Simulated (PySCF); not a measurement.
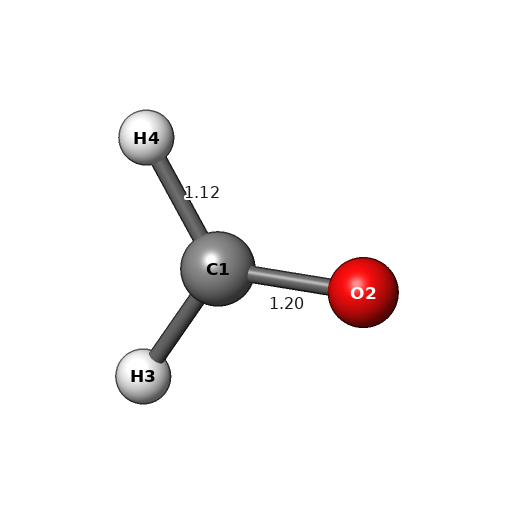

The numbers beside the sticks are distances in Å. Sticks don't show bond order. The computed structure is the end point of a PBE0-D3(BJ)/def2-SVP optimisation. No frequency run is at hand to confirm it as a minimum.

> Assign a bond order to each marked bond.

C1–O2 double; C1–H4 single.

> Write the SMILES.

C=O

Run time: the PBE0-D3(BJ)/def2-SVP geometry optimisation behind this (4 atoms in its input) needed 2.2 s of wall time on one thread (processor not recorded).
